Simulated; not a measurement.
Geometry relaxation, with input and output: C$_{2}$H$_{6}$B

C$_{2}$H$_{6}$B, multiplicity 2, computed with B3LYP/def2-SVP, UKS.

Figures and captions count atoms from 1; the log counts them from 0 in places.

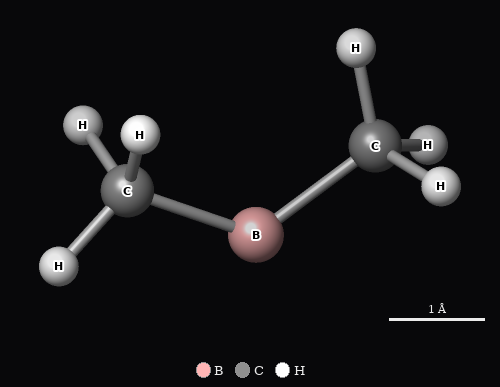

**Figure 1.** The starting structure (ball-and-stick view, seen at a tilt). Bond lengths as drawn: B–C 1.57 Å and C–H 1.09 to 1.10 Å.

Input file:
```yaml
crystal:
  periodic: [false, false, false]
  atoms:
    - {symbol: B, position_ang: [0.009670, -0.001820, -0.012960]}
    - {symbol: C, position_ang: [1.025940, 0.218020, 1.160910]}
    - {symbol: C, position_ang: [-0.157970, -1.424520, -0.651290]}
    - {symbol: H, position_ang: [1.086650, -0.636310, 1.841660]}
    - {symbol: H, position_ang: [0.876090, 1.133000, 1.738570]}
    - {symbol: H, position_ang: [2.022550, 0.291940, 0.699870]}
    - {symbol: H, position_ang: [-0.238440, -1.389520, -1.742070]}
    - {symbol: H, position_ang: [-1.123710, -1.821720, -0.305050]}
    - {symbol: H, position_ang: [0.606590, -2.151600, -0.368790]}
basis:
  gaussian: {orbitals: def2-SVP}
magnetization: {spin_polarized: true, initial_magnetization: 1}
hamiltonian: {xc: {name: B3LYP}}
relax: {}
```

Launch command:
```bash
dft run job.yaml --threads 1 --pin off --max-ram 3480MiB --events-out events.jsonl --progress --plain --runs-dir runs
```

Log:
```
The last accepted step is kept in runs//last_step.txt (removed where the run ends without a failure and the disk answers)
Functional definition: B3LYP
  name "B3LYP"
  parameter a0 = 0.2
  parameter ax = 0.72
  parameter ac = 0.81
  exchange = (1 - a0 - ax)*slater_x + ax*b88_x + a0*exact_x
  correlation = (1 - ac)*vwn_rpa_c + ac*lyp_c
822 factors; integrals over basis functions are off by at most 3.6e-4 eV
mean field evaluation 1: about -2836.0066 eV, gradient 4.1e1 eV
mean field evaluation 2: about -2833.1422 eV, gradient 4.5e1 eV
mean field evaluation 4: about -2844.3545 eV, gradient 4.8e-1 eV
mean field evaluation 8: about -2844.3767 eV, gradient 3.2e-2 eV
mean field evaluation 16: about -2844.3767 eV, gradient 5.8e-5 eV
mean field -2844.37671220 eV, -104.5289161854 hartree, gradient 5.8e-5 eV, S^2 0.751301; 0 other end points of the search recorded, 0 dependent functions left out
the calculation of the forces begins
reference -2844.37692214 eV, -104.5289239009 hartree; 12, 11 occupied and 60, 61 virtual orbitals, 822 factors
relax step   1: F+E_penalty+E_count = -2844.37671220 eV  Δ(F+E_penalty+E_count) = +0.000e0 eV  max|allowed force component| = 8.399e-1 eV/Å  Δτ_max = 0.0000 Å  (28 SCF iters, accepted)
these checks for a lower state are left out or cut short: starts, cluster_reference, orbital_swaps, neighbouring_geometries, increment
822 factors; integrals over basis functions are off by at most 3.5e-4 eV
mean field -2844.44324212 eV, -104.5313611150 hartree, gradient 2.2e-5 eV, S^2 0.751423; 0 other end points of the search recorded, 0 dependent functions left out
the calculation of the forces begins
reference -2844.44345485 eV, -104.5313689326 hartree; 12, 11 occupied and 60, 61 virtual orbitals, 822 factors
relax step   2: F+E_penalty+E_count = -2844.44324212 eV  Δ(F+E_penalty+E_count) = -6.653e-2 eV  max|allowed force component| = 3.496e-1 eV/Å  Δτ_max = 0.1295 Å  (31 SCF iters, accepted)
these checks for a lower state are left out or cut short: starts, cluster_reference, orbital_swaps, neighbouring_geometries, increment
822 factors; integrals over basis functions are off by at most 3.4e-4 eV
mean field -2844.45142395 eV, -104.5316617916 hartree, gradient 2.4e-5 eV, S^2 0.751420; 0 other end points of the search recorded, 0 dependent functions left out
the calculation of the forces begins
reference -2844.45163610 eV, -104.5316695881 hartree; 12, 11 occupied and 60, 61 virtual orbitals, 822 factors
relax step   3: F+E_penalty+E_count = -2844.45142395 eV  Δ(F+E_penalty+E_count) = -8.182e-3 eV  max|allowed force component| = 1.862e-1 eV/Å  Δτ_max = 0.0220 Å  (28 SCF iters, accepted)
these checks for a lower state are left out or cut short: starts, cluster_reference, orbital_swaps, neighbouring_geometries, increment
822 factors; integrals over basis functions are off by at most 3.4e-4 eV
mean field evaluation 32: about -2844.4541 eV, gradient 7.7e-2 eV
mean field -2844.45415050 eV, -104.5317619908 hartree, gradient 2.0e-5 eV, S^2 0.751434; 0 other end points of the search recorded, 0 dependent functions left out
the calculation of the forces begins
reference -2844.45436225 eV, -104.5317697723 hartree; 12, 11 occupied and 60, 61 virtual orbitals, 822 factors
relax step   4: F+E_penalty+E_count = -2844.45415050 eV  Δ(F+E_penalty+E_count) = -2.727e-3 eV  max|allowed force component| = 2.568e-2 eV/Å  Δτ_max = 0.0207 Å  (32 SCF iters, accepted)
these checks for a lower state are left out or cut short: starts, cluster_reference, orbital_swaps, neighbouring_geometries, increment
822 factors; integrals over basis functions are off by at most 3.4e-4 eV
mean field -2844.45438588 eV, -104.5317706407 hartree, gradient 1.1e-5 eV, S^2 0.751444; 0 other end points of the search recorded, 0 dependent functions left out
the calculation of the forces begins
reference -2844.45459731 eV, -104.5317784104 hartree; 12, 11 occupied and 60, 61 virtual orbitals, 822 factors
relax step   5: F+E_penalty+E_count = -2844.45438588 eV  Δ(F+E_penalty+E_count) = -2.354e-4 eV  max|allowed force component| = 9.150e-2 eV/Å  Δτ_max = 0.0635 Å  (31 SCF iters, accepted)
these checks for a lower state are left out or cut short: starts, cluster_reference, orbital_swaps, neighbouring_geometries, increment
822 factors; integrals over basis functions are off by at most 3.5e-4 eV
mean field -2844.45599612 eV, -104.5318298159 hartree, gradient 1.8e-5 eV, S^2 0.751447; 0 other end points of the search recorded, 0 dependent functions left out
the calculation of the forces begins
reference -2844.45620746 eV, -104.5318375826 hartree; 12, 11 occupied and 60, 61 virtual orbitals, 822 factors
relax step   6: F+E_penalty+E_count = -2844.45599612 eV  Δ(F+E_penalty+E_count) = -1.610e-3 eV  max|allowed force component| = 3.987e-2 eV/Å  Δτ_max = 0.0191 Å  (33 SCF iters, accepted)
these checks for a lower state are left out or cut short: starts, cluster_reference, orbital_swaps, neighbouring_geometries, increment
822 factors; integrals over basis functions are off by at most 3.5e-4 eV
mean field -2844.45667643 eV, -104.5318548167 hartree, gradient 2.5e-5 eV, S^2 0.751448; 0 other end points of the search recorded, 0 dependent functions left out
the calculation of the forces begins
reference -2844.45688778 eV, -104.5318625839 hartree; 12, 11 occupied and 60, 61 virtual orbitals, 822 factors
relax step   7: F+E_penalty+E_count = -2844.45667643 eV  Δ(F+E_penalty+E_count) = -6.803e-4 eV  max|allowed force component| = 8.139e-3 eV/Å  Δτ_max = 0.0299 Å  (32 SCF iters, accepted)
these checks for a lower state are left out or cut short: starts, cluster_reference, orbital_swaps, neighbouring_geometries, increment
822 factors; integrals over basis functions are off by at most 3.5e-4 eV
mean field evaluation 64: about -2844.4568 eV, gradient 2.1e-5 eV
mean field -2844.45682116 eV, -104.5318601354 hartree, gradient 2.1e-5 eV, S^2 0.751451; 0 other end points of the search recorded, 0 dependent functions left out
the calculation of the forces begins
reference -2844.45703268 eV, -104.5318679088 hartree; 12, 11 occupied and 60, 61 virtual orbitals, 822 factors
relax step   8: F+E_penalty+E_count = -2844.45682116 eV  Δ(F+E_penalty+E_count) = -1.447e-4 eV  max|allowed force component| = 1.754e-2 eV/Å  Δτ_max = 0.0287 Å  (31 SCF iters, accepted)
these checks for a lower state are left out or cut short: starts, cluster_reference, orbital_swaps, neighbouring_geometries, increment
822 factors; integrals over basis functions are off by at most 3.5e-4 eV
mean field -2844.45684727 eV, -104.5318610952 hartree, gradient 7.6e-6 eV, S^2 0.751450; 0 other end points of the search recorded, 0 dependent functions left out
the calculation of the forces begins
reference -2844.45705879 eV, -104.5318688682 hartree; 12, 11 occupied and 60, 61 virtual orbitals, 822 factors
relax step   9: F+E_penalty+E_count = -2844.45684727 eV  Δ(F+E_penalty+E_count) = -2.612e-5 eV  max|allowed force component| = 2.506e-3 eV/Å  Δτ_max = 0.0029 Å  (27 SCF iters, accepted)
```

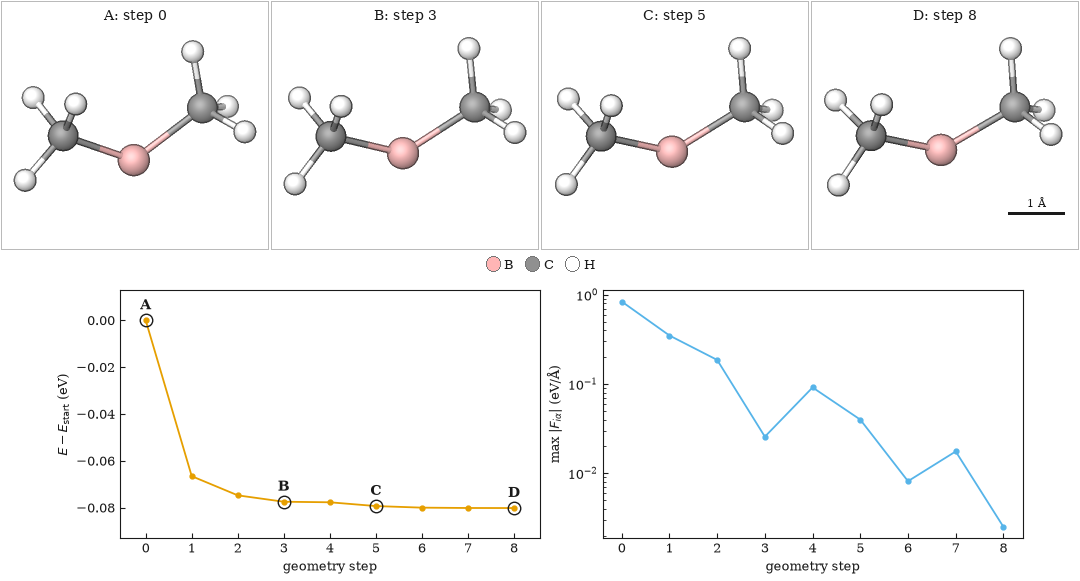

**Figure 2.** Frames of the relaxation (ball-and-stick view, seen at a tilt) above the curves, on which the letters mark them (the first geometry is step 0 here and step 1 in the log).

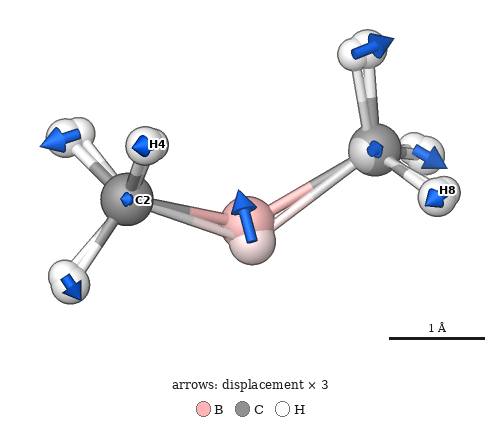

**Figure 3.** Start (faint) and end (solid) with the displacements as blue arrows, magnified 3 times (ball-and-stick view, seen at a tilt). The two geometries are laid on each other by the best rigid fit. The largest move after the best rigid fit is that of B1, 0.20 Å. Largest moves by element: B 0.20 Å, H 0.17 Å, C 0.06 Å. Among the contacts that change: B1–C2 1.568 → 1.553 Å, C2–H4 1.094 → 1.108 Å, C2–H6 1.101 → 1.110 Å, C2–H5 1.092 → 1.101 Å. Among the angles that change: C2–B1–C3 120.1° → 130.0°, B1–C3–H7 112.6° → 114.9°, B1–C3–H8 107.1° → 105.0°. The energy falls by 0.080 eV in 8 geometry steps. Largest force component: 0.84 eV/Å at the start, 0.0025 eV/Å at the end. (Atoms are counted from 1 in the order of the input.)

```
822 factors; integrals over basis functions are off by at most 3.5e-4 eV
mean field -2844.45684727 eV, -104.5318610952 hartree, gradient 7.6e-6 eV, S^2 0.751450; 1 other end points of the search recorded, 0 dependent functions left out
the calculation of the forces begins
reference -2844.45705879 eV, -104.5318688682 hartree; 12, 11 occupied and 60, 61 virtual orbitals, 822 factors
Total energy: -2844.45705879 eV, -104.5318688682 hartree
Atom 0 at     0.185681    -0.085279    -0.057151 Å, force     0.001199    -0.001115    -0.002506 eV/Å
Atom 1 at     1.047679     0.231049     1.195859 Å, force     0.000510     0.001980     0.002463 eV/Å
Atom 2 at    -0.166638    -1.450712    -0.708874 Å, force     0.001940    -0.000618    -0.000837 eV/Å
Atom 3 at     1.112636    -0.601375     1.923503 Å, force     0.000841     0.001376    -0.000716 eV/Å
Atom 4 at     0.775432     1.158504     1.723776 Å, force    -0.000871    -0.000484     0.001562 eV/Å
Atom 5 at     2.075173     0.390525     0.806143 Å, force    -0.001982    -0.002272    -0.001596 eV/Å
Atom 6 at    -0.363617    -1.411098    -1.791813 Å, force     0.000070     0.000356     0.002361 eV/Å
Atom 7 at    -1.122152    -1.757897    -0.233969 Å, force    -0.001643     0.000520     0.000067 eV/Å
Atom 8 at     0.563177    -2.256248    -0.496623 Å, force    -0.000063     0.000256    -0.000799 eV/Å
Dipole moment:     0.085169    -0.175324     0.100583 e Å
```

Trajectory as extended XYZ (Å, eV, eV/Å), 9 frames, from step=1 to step=9:
```
9
Properties=species:S:1:pos:R:3:forces:R:3 step=1 energy=-2844.37671
B     0.0097   -0.0018   -0.0130    0.6385  -0.8399   0.3795
C     1.0259    0.2180    1.1609   -0.4323   0.5896  -0.2693
C    -0.1580   -1.4245   -0.6513   -0.4418   0.6301  -0.2507
H     1.0866   -0.6363    1.8417   -0.0993  -0.3462   0.2113
H     0.8761    1.1330    1.7386    0.0341   0.2500   0.2234
H     2.0225    0.2919    0.6999    0.2338   0.0526  -0.2116
H    -0.2384   -1.3895   -1.7421   -0.0442  -0.0562  -0.3238
H    -1.1237   -1.8217   -0.3050   -0.2659  -0.0859   0.0873
H     0.6066   -2.1516   -0.3688    0.3769  -0.1941   0.1538
9
Properties=species:S:1:pos:R:3:forces:R:3 step=2 energy=-2844.44324
B     0.0800   -0.0894    0.0203    0.0761  -0.0483   0.0357
C     1.0484    0.2554    1.2059   -0.2768  -0.1433  -0.2980
C    -0.1807   -1.4607   -0.6988    0.0871   0.3496   0.1677
H     1.0970   -0.5685    1.9399    0.0385  -0.0458   0.1050
H     0.8746    1.2070    1.7320   -0.0646  -0.0279  -0.0532
H     2.0560    0.3175    0.7505    0.0849   0.0028  -0.0365
H    -0.3112   -1.3780   -1.7912    0.0351   0.0518   0.0387
H    -1.1467   -1.8465   -0.3199   -0.0221  -0.0036   0.0622
H     0.5899   -2.2195   -0.4778    0.0418  -0.1353  -0.0215
9
Properties=species:S:1:pos:R:3:forces:R:3 step=3 energy=-2844.45142
B     0.0859   -0.0860    0.0134    0.0779  -0.0846   0.0334
C     1.0454    0.2476    1.1992   -0.1451  -0.0693  -0.1369
C    -0.1750   -1.4559   -0.6925    0.0438   0.1862   0.0664
H     1.0969   -0.5756    1.9376    0.0210   0.0019   0.0295
H     0.8574    1.1979    1.7219   -0.0117  -0.0090  -0.0144
H     2.0570    0.3182    0.7481    0.0129   0.0086  -0.0049
H    -0.3088   -1.3691   -1.7837    0.0062   0.0040   0.0141
H    -1.1422   -1.8342   -0.3058   -0.0016   0.0015   0.0250
H     0.5908   -2.2253   -0.4775   -0.0034  -0.0393  -0.0122
9
Properties=species:S:1:pos:R:3:forces:R:3 step=4 energy=-2844.45415
B     0.1024   -0.0905    0.0059    0.0257  -0.0166  -0.0058
C     1.0435    0.2424    1.1964   -0.0210  -0.0245   0.0160
C    -0.1704   -1.4535   -0.6917    0.0129   0.0133  -0.0196
H     1.1009   -0.5775    1.9398    0.0107   0.0192  -0.0063
H     0.8388    1.1917    1.7149    0.0112  -0.0021   0.0008
H     2.0589    0.3266    0.7538   -0.0177   0.0113   0.0058
H    -0.3146   -1.3658   -1.7813   -0.0074  -0.0169   0.0062
H    -1.1382   -1.8193   -0.2920    0.0073   0.0043   0.0060
H     0.5860   -2.2366   -0.4851   -0.0217   0.0119  -0.0031
9
Properties=species:S:1:pos:R:3:forces:R:3 step=5 energy=-2844.45439
B     0.1443   -0.0854   -0.0272    0.0114  -0.0235   0.0092
C     1.0326    0.2333    1.2049    0.0113   0.0168  -0.0915
C    -0.1570   -1.4497   -0.7064   -0.0531   0.0796   0.0560
H     1.0963   -0.5868    1.9443   -0.0148  -0.0152   0.0281
H     0.8196    1.1839    1.7149   -0.0247   0.0101   0.0414
H     2.0479    0.3352    0.7675    0.0626   0.0125   0.0167
H    -0.3505   -1.3885   -1.7870    0.0125  -0.0196  -0.0693
H    -1.1110   -1.7815   -0.2489   -0.0487  -0.0359   0.0184
H     0.5853   -2.2431   -0.5014    0.0435  -0.0248  -0.0090
9
Properties=species:S:1:pos:R:3:forces:R:3 step=6 energy=-2844.45600
B     0.1425   -0.0874   -0.0246    0.0067   0.0003  -0.0009
C     1.0401    0.2364    1.1998    0.0227  -0.0030  -0.0141
C    -0.1640   -1.4513   -0.7018   -0.0399   0.0047  -0.0116
H     1.1050   -0.5873    1.9369   -0.0029  -0.0034   0.0060
H     0.8126    1.1791    1.7205   -0.0022   0.0021   0.0040
H     2.0594    0.3496    0.7721   -0.0030   0.0121   0.0165
H    -0.3399   -1.3882   -1.7877    0.0007  -0.0111   0.0011
H    -1.1260   -1.7863   -0.2598    0.0116  -0.0019  -0.0036
H     0.5776   -2.2469   -0.4944    0.0062   0.0001   0.0026
9
Properties=species:S:1:pos:R:3:forces:R:3 step=7 energy=-2844.45668
B     0.1647   -0.0854   -0.0421    0.0031  -0.0045  -0.0003
C     1.0447    0.2334    1.1976   -0.0004  -0.0001  -0.0012
C    -0.1671   -1.4507   -0.7056    0.0081   0.0029   0.0032
H     1.1095   -0.5947    1.9300   -0.0022  -0.0013  -0.0015
H     0.7936    1.1682    1.7227   -0.0004  -0.0001   0.0010
H     2.0688    0.3713    0.7905    0.0006   0.0044   0.0017
H    -0.3517   -1.4014   -1.7903   -0.0046  -0.0007  -0.0055
H    -1.1252   -1.7734   -0.2474   -0.0023   0.0013   0.0030
H     0.5702   -2.2497   -0.4945   -0.0021  -0.0019  -0.0003
9
Properties=species:S:1:pos:R:3:forces:R:3 step=8 energy=-2844.45682
B     0.1879   -0.0846   -0.0590   -0.0062  -0.0046   0.0037
C     1.0466    0.2313    1.1965    0.0175   0.0036  -0.0079
C    -0.1660   -1.4506   -0.7093   -0.0067  -0.0014  -0.0014
H     1.1113   -0.6014    1.9238   -0.0004  -0.0002  -0.0002
H     0.7753    1.1589    1.7251    0.0012  -0.0063  -0.0088
H     2.0745    0.3893    0.8055   -0.0148   0.0001   0.0111
H    -0.3653   -1.4121   -1.7920    0.0018   0.0007   0.0078
H    -1.1209   -1.7570   -0.2317    0.0109   0.0039  -0.0049
H     0.5640   -2.2564   -0.4980   -0.0034   0.0042   0.0006
9
Properties=species:S:1:pos:R:3:forces:R:3 step=9 energy=-2844.45685
B     0.1857   -0.0853   -0.0572    0.0012  -0.0011  -0.0025
C     1.0477    0.2310    1.1959    0.0005   0.0020   0.0025
C    -0.1666   -1.4507   -0.7089    0.0019  -0.0006  -0.0008
H     1.1126   -0.6014    1.9235    0.0008   0.0014  -0.0007
H     0.7754    1.1585    1.7238   -0.0009  -0.0005   0.0016
H     2.0752    0.3905    0.8061   -0.0020  -0.0023  -0.0016
H    -0.3636   -1.4111   -1.7918    0.0001   0.0004   0.0024
H    -1.1222   -1.7579   -0.2340   -0.0016   0.0005   0.0001
H     0.5632   -2.2562   -0.4966   -0.0001   0.0003  -0.0008
```

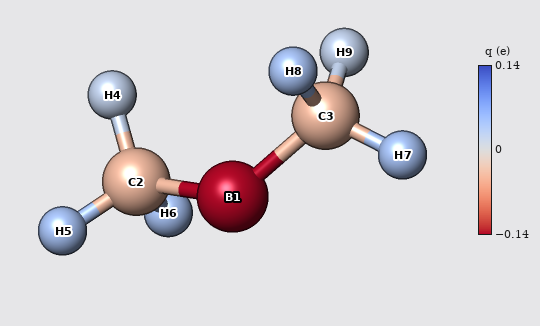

**Figure 4.** Mulliken charges, as the colour of each atom (ball-and-stick view, seen at a tilt; atoms are numbered from 1 in the order of the input). By element: B −0.14, C −0.04 and H +0.02 to +0.04 e.

Results in brief:

- outcome: converged
- total energy: −104.531869 hartree
- basis functions: 72
- largest force: 0.003 eV/Å
- ⟨S²⟩: 0.751
- SCF solution under orbital rotations: stable
- dipole moment: 1.05 D
- hardware: 1 thread of Arm Neoverse V2, 112 GiB of memory available, shared host
- wall time: 30 s
- peak memory: 0.15 GiB
